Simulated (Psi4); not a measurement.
**Single-point calculation of CrH4 (charge +1)**

- system: CrH4, charge +1, multiplicity 2
- method: PBE0/def2-QZVPD, UKS (Psi4 1.11)

The geometry is that of the parent species in another charge or spin state. The geometry comes from this level: GFN2-xTB.

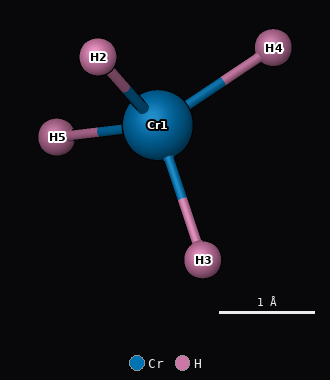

**Figure 1.** The input geometry (ball-and-stick view, seen at a tilt; atoms are numbered from 1 in the order of the input). Sticks mark near contacts. Bond lengths as drawn: Cr–H 1.55 Å.

### Summary

- outcome: converged
- total energy: −1046.144564 hartree
- basis functions: 216
- ⟨S²⟩: 0.934
- hardware: 1 thread of AMD EPYC (Zen 5), 64 GiB of memory available, shared host
- wall time: 63 s
- peak memory: 1.1 GiB

### Remarks

The record of the run, not the program, notes: spin contaminated. ⟨S²⟩ is 0.93 against 0.75 for a pure state: the solution is spin-contaminated.

### Input file (crh4.in)
```
memory 1600 MB

molecule {
  1 2
  Cr    -0.002300     0.001930     0.000380
  H      0.009710    -0.019490     1.552760
  H      1.458230     0.009740    -0.528040
  H     -0.736930     1.274070    -0.500210
  H     -0.728720    -1.266260    -0.524880
  symmetry c1
}

set basis def2-QZVPD
set reference uks
set puream true
set scf_type df
set dft_radial_points 99
set dft_spherical_points 590
set maxiter 150

result, w = energy("pbe0", return_wfn=True)
```

Launched with:
```bash
psi4 -i crh4.in -o crh4.out -n 1
```

### Log
```
Psi4 1.11 release

   => Loading Basis Set <=

    Name: DEF2-QZVPD
    Role: ORBITAL
    Keyword: BASIS

         ---------------------------------------------------------
                                   SCF
                              UKS Reference
                        1 Threads,   1525 MiB Core
         ---------------------------------------------------------

  ==> Geometry <==

    Molecular point group: c1
    Full point group: C1

    Geometry (in Angstrom), charge = 1, multiplicity = 2:

       Center              X                  Y                   Z               Mass
    ------------   -----------------  -----------------  -----------------  -----------------
         CR          -0.000206888260     0.000173937388     0.000034031228    51.940506230000
         H            0.011803111740    -0.021246062612     1.552414031228     1.007825032230
         H            1.460323111740     0.007983937388    -0.528385968772     1.007825032230
         H           -0.734836888260     1.272313937388    -0.500555968772     1.007825032230
         H           -0.726626888260    -1.268016062612    -0.525225968772     1.007825032230

  Running in c1 symmetry.

  Rotational constants: A =      2.60862  B =      2.60119  C =      2.59558 [cm^-1]
  Rotational constants: A =  78204.38419  B =  77981.83058  C =  77813.47339 [MHz]
  Nuclear repulsion =   33.970233076583447

  Charge       = 1
  Multiplicity = 2
  Electrons    = 27
  Nalpha       = 14
  Nbeta        = 13

  ==> Algorithm <==

  SCF Algorithm Type is DF.
  DIIS enabled.
  MOM disabled.
  Fractional occupation disabled.
  Guess Type is SAD.
  Energy threshold   = 1.00e-06
  Density threshold  = 1.00e-06
  Integral threshold = 1.00e-12

  ==> Primary Basis <==

  Basis Set: DEF2-QZVPD
    Blend: DEF2-QZVPD
    Number of shells: 70
    Number of basis functions: 216
    Number of Cartesian functions: 256
    Spherical Harmonics?: true
    Max angular momentum: 4

  ==> DFT Potential <==

   => LibXC <=

    Version 7.1.2

   => Composite Functional: PBE0 <=

    PBE0 Hyb-GGA Exchange-Correlation Functional

    Deriv               =              1
    GGA                 =           TRUE
    Meta                =          FALSE

    Exchange Hybrid     =           TRUE
    MP2 Hybrid          =          FALSE

   => Exchange Functionals <=

    0.7500   Perdew, Burke & Ernzerhof

   => Exact (HF) Exchange <=

    0.2500               HF

   => Correlation Functionals <=

    1.0000   Perdew, Burke & Ernzerhof

   => LibXC Density Thresholds  <==

    XC_HYB_GGA_XC_PBEH:  1.00E-15

   => Molecular Quadrature <=

    Radial Scheme          =       TREUTLER
    Pruning Scheme         =           NONE
    Nuclear Scheme         =       TREUTLER

    Blocking Scheme        =         OCTREE
    BS radius alpha        =              1
    Pruning alpha          =              1
    Radial Points          =             99
    Spherical Points       =            590
    Total Points           =         281892
    Total Blocks           =           2096
    Max Points             =            256
    Max Functions          =            216
    Weights Tolerance      =       1.00E-15

   => Loading Basis Set <=

    Name: (DEF2-QZVPD AUX)
    Role: JKFIT
    Keyword: DF_BASIS_SCF

  ==> Integral Setup <==

  DFHelper Memory: AOs need 0.132 GiB; user supplied 0.132 GiB.
  SCF_SUBTYPE=INCORE selected. In-core MEM_DF algorithm will be used.
  Using in-core AOs.

  ==> MemDFJK: Density-Fitted J/K Matrices <==

    J tasked:                   Yes
    K tasked:                   Yes
    wK tasked:                   No
    Memory [MiB]:               134
    Algorithm:                 Core
    Schwarz Cutoff:           1E-12
    Mask sparsity (%):       0.0000
    Fitting Condition:        1E-10

   => Auxiliary Basis Set <=

  Basis Set: (DEF2-QZVPD AUX)
    Blend: DEF2-UNIVERSAL-JKFIT
    Number of shells: 82
    Number of basis functions: 336
    Number of Cartesian functions: 457
    Spherical Harmonics?: true
    Max angular momentum: 6

  Cached 50.0% of DFT collocation blocks in 0.708 [GiB].

  Minimum eigenvalue in the overlap matrix is 8.1996055783E-05.
  Reciprocal condition number of the overlap matrix is 9.5162352401E-06.
    Using symmetric orthogonalization.

  ==> Pre-Iterations <==

  SCF Guess: Superposition of Atomic Densities via on-the-fly atomic UHF (no occupation information).

   -------------------------
    Irrep   Nso     Nmo
   -------------------------
     A        216     216
   -------------------------
    Total     216     216
   -------------------------

  ==> Iterations <==

                           Total Energy        Delta E     RMS |[F,P]|

   @DF-UKS iter SAD: -1045.88645443168343   -1.04589e+03   0.00000e+00
   @DF-UKS iter   1: -1042.26648081529697    3.61997e+00   1.64414e-02 DIIS/ADIIS
   @DF-UKS iter   2: -1033.20405111213881    9.06243e+00   2.85147e-02 DIIS/ADIIS
   @DF-UKS iter   3: -1044.73942332756246   -1.15354e+01   8.94312e-03 DIIS/ADIIS
   @DF-UKS iter   4: -1046.12245758709059   -1.38303e+00   1.09946e-03 DIIS/ADIIS
   @DF-UKS iter   5: -1046.14199803791644   -1.95405e-02   1.21826e-04 DIIS/ADIIS
   @DF-UKS iter   6: -1046.14251723929988   -5.19201e-04   5.97581e-05 DIIS
   @DF-UKS iter   7: -1046.14298029251245   -4.63053e-04   3.68905e-05 DIIS
   @DF-UKS iter   8: -1046.14324553134657   -2.65239e-04   3.27350e-05 DIIS
   @DF-UKS iter   9: -1046.14401987318524   -7.74342e-04   2.53891e-05 DIIS
   @DF-UKS iter  10: -1046.14436590419541   -3.46031e-04   3.16224e-05 DIIS
   @DF-UKS iter  11: -1046.14437647003479   -1.05658e-05   6.84237e-06 DIIS
   @DF-UKS iter  12: -1046.14439125336821   -1.47833e-05   1.02579e-05 DIIS
   @DF-UKS iter  13: -1046.14439714758350   -5.89422e-06   7.57649e-06 DIIS
   @DF-UKS iter  14: -1046.14440809289431   -1.09453e-05   6.49203e-06 DIIS
   @DF-UKS iter  15: -1046.14444830513958   -4.02122e-05   5.27102e-06 DIIS
   @DF-UKS iter  16: -1046.14449086809100   -4.25630e-05   4.08343e-06 DIIS
   @DF-UKS iter  17: -1046.14455428283736   -6.34147e-05   9.29118e-06 DIIS
   @DF-UKS iter  18: -1046.14454964826041    4.63458e-06   4.19626e-06 DIIS
   @DF-UKS iter  19: -1046.14455481269692   -5.16444e-06   2.21252e-05 DIIS
   @DF-UKS iter  20: -1046.14456132099031   -6.50829e-06   1.32898e-05 DIIS
   @DF-UKS iter  21: -1046.14456368164838   -2.36066e-06   4.81173e-06 DIIS
   @DF-UKS iter  22: -1046.14456381291916   -1.31271e-07   2.80597e-06 DIIS
   @DF-UKS iter  23: -1046.14456389090788   -7.79887e-08   1.64655e-06 DIIS
   @DF-UKS iter  24: -1046.14456401651228   -1.25604e-07   6.24706e-07 DIIS
  Energy and wave function converged.

  ==> Post-Iterations <==

   Electrons on quadrature grid:
      Nalpha   =   14.0000000297 ; deviation = 2.967e-08
      Nbeta    =   13.0000000402 ; deviation = 4.020e-08
      Ntotal   =   27.0000000699 ; deviation = 6.987e-08

   @Spin Contamination Metric:   1.839002819E-01
   @S^2 Expected:                7.500000000E-01
   @S^2 Observed:                9.339002819E-01
   @S   Expected:                5.000000000E-01
   @S   Observed:                5.000000000E-01

    Orbital Energies [Eh]
    ---------------------

    Alpha Occupied:

       1A   -216.390390     2A    -25.212658     3A    -21.473987
       4A    -21.464024     5A    -21.464008     6A     -3.322952
       7A     -2.253736     8A     -2.253703     9A     -2.252471
      10A     -0.649707    11A     -0.649582    12A     -0.628192
      13A     -0.622732    14A     -0.617729

    Alpha Virtual:

      15A     -0.440894    16A     -0.377358    17A     -0.377037
      18A     -0.366512    19A     -0.116576    20A     -0.116369
      21A     -0.115949    22A     -0.112960    23A     -0.074176
      24A     -0.071812    25A     -0.071558    26A     -0.071522
      27A     -0.070415    28A     -0.023145    29A      0.018626
      30A      0.018720    31A      0.019261    32A      0.043987
      33A      0.044347    34A      0.044443    35A      0.044947
      36A      0.057178    37A      0.057235    38A      0.057592
      39A      0.133686    40A      0.136874    41A      0.158830
      42A      0.158890    43A      0.159148    44A      0.172893
      45A      0.172951    46A      0.174134    47A      0.202085
      48A      0.277889    49A      0.304042    50A      0.304999
      51A      0.305115    52A      0.305606    53A      0.310786
      54A      0.384570    55A      0.384678    56A      0.388126
      57A      0.428773    58A      0.430474    59A      0.430742
      60A      0.606516    61A      0.606630    62A      0.607035
      63A      0.693779    64A      0.753275    65A      0.755143
      66A      0.786799    67A      0.787613    68A      0.788300
      69A      0.982534    70A      0.982984    71A      0.984881
      72A      1.052460    73A      1.058624    74A      1.059330
      75A      1.084291    76A      1.152180    77A      1.152572
      78A      1.155619    79A      1.252775    80A      1.253280
      81A      1.257502    82A      1.261805    83A      1.277185
      84A      1.414951    85A      1.471901    86A      1.518861
      87A      1.519467    88A      1.526680    89A      1.643853
      90A      1.644573    91A      1.646069    92A      1.671115
      93A      1.671799    94A      2.034169    95A      2.034700
      96A      2.036412    97A      2.147928    98A      2.149874
      99A      2.151205   100A      2.228109   101A      2.228737
     102A      2.229065   103A      2.263547   104A      2.267539
     105A      2.270475   106A      2.348710   107A      2.353224
     108A      2.356512   109A      2.415460   110A      2.415755
     111A      2.416502   112A      2.729304   113A      2.734198
     114A      2.878684   115A      2.880164   116A      2.883120
     117A      2.915948   118A      3.133530   119A      3.133909
     120A      3.138398   121A      3.260706   122A      3.276327
     123A      3.276379   124A      3.609440   125A      3.621937
     126A      3.622706   127A      3.626366   128A      4.427079
     129A      4.445785   130A      4.497801   131A      4.497908
     132A      4.511288   133A      4.939524   134A      4.940500
     135A      4.943889   136A      4.988990   137A      4.996219
     138A      5.030547   139A      5.032079   140A      5.032743
     141A      5.038395   142A      5.516451   143A      5.516623
     144A      5.517088   145A      5.523154   146A      5.524370
     147A      5.525582   148A      5.525653   149A      5.542469
     150A      5.698970   151A      5.699277   152A      5.700279
     153A      5.702246   154A      5.703884   155A      5.705308
     156A      5.737345   157A      5.784818   158A      5.787979
     159A      5.990441   160A      5.991029   161A      5.993633
     162A      6.172005   163A      6.173201   164A      6.176332
     165A      6.356875   166A      6.360901   167A      6.514012
     168A      6.515482   169A      6.519709   170A      6.589380
     171A      6.770535   172A      6.772933   173A      6.773443
     174A      7.495116   175A      7.495552   176A      7.496900
     177A      7.557547   178A      7.557915   179A      7.582868
     180A      7.583787   181A      7.584210   182A      7.651564
     183A      7.652049   184A      7.660618   185A      7.662232
     186A      7.663589   187A      7.751041   188A      7.820837
     189A      7.821355   190A      7.822109   191A      8.097534
     192A      8.099400   193A      8.101388   194A      8.185198
     195A      8.186437   196A      8.187507   197A      8.353136
     198A      8.372717   199A      8.375736   200A      8.487160
     201A      8.489659   202A      8.491557   203A      8.920595
     204A      8.921729   205A      8.923489   206A      9.118155
     207A     10.874276   208A     10.892779   209A     10.893216
     210A     11.137682   211A     11.139096   212A     11.142133
     213A     12.026011   214A     29.039584   215A     97.937427
     216A    622.746157

    Beta Occupied:

       1A   -216.390647     2A    -25.184391     3A    -21.460470
       4A    -21.435402     5A    -21.435370     6A     -3.245759
       7A     -2.207159     8A     -2.151167     9A     -2.151086
      10A     -0.645493    11A     -0.627757    12A     -0.627587
      13A     -0.620518

    Beta Virtual:

      14A     -0.405979    15A     -0.351504    16A     -0.351274
      17A     -0.350941    18A     -0.343953    19A     -0.118338
      20A     -0.114985    21A     -0.114778    22A     -0.113148
      23A     -0.074449    24A     -0.072755    25A     -0.072738
      26A     -0.072704    27A     -0.065172    28A     -0.029500
      29A      0.015357    30A      0.016508    31A      0.016574
      32A      0.037393    33A      0.037453    34A      0.037875
      35A      0.043246    36A      0.054957    37A      0.055810
      38A      0.055872    39A      0.134042    40A      0.139141
      41A      0.154631    42A      0.154902    43A      0.154932
      44A      0.175217    45A      0.179043    46A      0.179125
      47A      0.200150    48A      0.277140    49A      0.299085
      50A      0.300251    51A      0.300317    52A      0.310411
      53A      0.320934    54A      0.389363    55A      0.391773
      56A      0.391860    57A      0.418866    58A      0.419010
      59A      0.420710    60A      0.595387    61A      0.595558
      62A      0.596060    63A      0.687553    64A      0.743414
      65A      0.744435    66A      0.779852    67A      0.780210
      68A      0.781003    69A      0.987119    70A      1.004415
      71A      1.004744    72A      1.066192    73A      1.067172
      74A      1.072863    75A      1.080013    76A      1.154583
      77A      1.155226    78A      1.155575    79A      1.265433
      80A      1.273455    81A      1.273931    82A      1.289417
      83A      1.317139    84A      1.422902    85A      1.481529
      86A      1.527782    87A      1.528330    88A      1.531839
      89A      1.630386    90A      1.630720    91A      1.634002
      92A      1.656096    93A      1.656823    94A      2.020051
      95A      2.020708    96A      2.022123    97A      2.133503
      98A      2.139831    99A      2.141708   100A      2.205940
     101A      2.206266   102A      2.207356   103A      2.251268
     104A      2.259132   105A      2.262657   106A      2.343607
     107A      2.346571   108A      2.353116   109A      2.395455
     110A      2.396964   111A      2.397681   112A      2.719123
     113A      2.722514   114A      2.871947   115A      2.872530
     116A      2.874109   117A      2.929146   118A      3.138240
     119A      3.151691   120A      3.151781   121A      3.311524
     122A      3.311711   123A      3.327743   124A      3.627645
     125A      3.648240   126A      3.670765   127A      3.671701
     128A      4.470258   129A      4.501896   130A      4.525379
     131A      4.525563   132A      4.533512   133A      4.942805
     134A      4.945004   135A      4.945848   136A      5.006892
     137A      5.031636   138A      5.032553   139A      5.050317
     140A      5.051037   141A      5.069137   142A      5.493863
     143A      5.494042   144A      5.494379   145A      5.499911
     146A      5.502650   147A      5.503666   148A      5.503831
     149A      5.532367   150A      5.681145   151A      5.681909
     152A      5.682817   153A      5.684686   154A      5.685894
     155A      5.687805   156A      5.745662   157A      5.772362
     158A      5.774543   159A      5.976667   160A      5.978287
     161A      5.979166   162A      6.163010   163A      6.165357
     164A      6.167098   165A      6.362126   166A      6.367341
     167A      6.521196   168A      6.522665   169A      6.535893
     170A      6.586414   171A      6.764835   172A      6.772146
     173A      6.772455   174A      7.467000   175A      7.467398
     176A      7.470309   177A      7.526423   178A      7.527789
     179A      7.553970   180A      7.556030   181A      7.556359
     182A      7.623324   183A      7.623602   184A      7.629995
     185A      7.631504   186A      7.632907   187A      7.748550
     188A      7.790516   189A      7.791158   190A      7.791823
     191A      8.071997   192A      8.073311   193A      8.076360
     194A      8.161297   195A      8.163166   196A      8.164201
     197A      8.337043   198A      8.345200   199A      8.347237
     200A      8.464130   201A      8.466446   202A      8.466669
     203A      8.903078   204A      8.906915   205A      8.907856
     206A      9.149436   207A     10.938572   208A     10.939259
     209A     10.965038   210A     11.179815   211A     11.222777
     212A     11.224365   213A     12.062688   214A     29.079726
     215A     97.959590   216A    622.750689

    Final Occupation by Irrep:
              A
    DOCC [    13 ]
    SOCC [     1 ]
    NA   [    14 ]
    NB   [    13 ]

  @DF-UKS Final Energy: -1046.14456401651228

   => Energetics <=

    Nuclear Repulsion Energy =             33.9702330765834475
    One-Electron Energy =               -1496.5319615124985830
    Two-Electron Energy =                 453.7504505586358050
    DFT Exchange-Correlation Energy =     -37.3332861392328965
    Empirical Dispersion Energy =           0.0000000000000000
    VV10 Nonlocal Energy =                  0.0000000000000000
    Total Energy =                      -1046.1445640165122768

  UHF NO Occupations:
  HONO-2 :   12  A 1.9676847
  HONO-1 :   13  A 1.9674624
  HONO-0 :   14  A 1.0000000
  LUNO+0 :   15  A 0.0325376
  LUNO+1 :   16  A 0.0323153
  LUNO+2 :   17  A 0.0268731
  LUNO+3 :   18  A 0.0014417

Computation Completed

Properties will be evaluated at   0.000000,   0.000000,   0.000000 [a0]

Properties computed using the SCF density matrix

 Multipole Moments:

 ------------------------------------------------------------------------------------
     Multipole            Electronic (a.u.)      Nuclear  (a.u.)        Total (a.u.)
 ------------------------------------------------------------------------------------

 L = 1.  Multiply by 2.5417464519 to convert [e a0] to [Debye]
 Dipole X            :         -0.0135693            0.0107660           -0.0028033
 Dipole Y            :          0.0112667           -0.0090513            0.0022154
 Dipole Z            :          0.0021988           -0.0017709            0.0004279
 Magnitude           :                                                    0.0035985

 ------------------------------------------------------------------------------------

	total time  =         62 seconds =       1.03 minutes

    Psi4 run time: 0:01:02.58
```
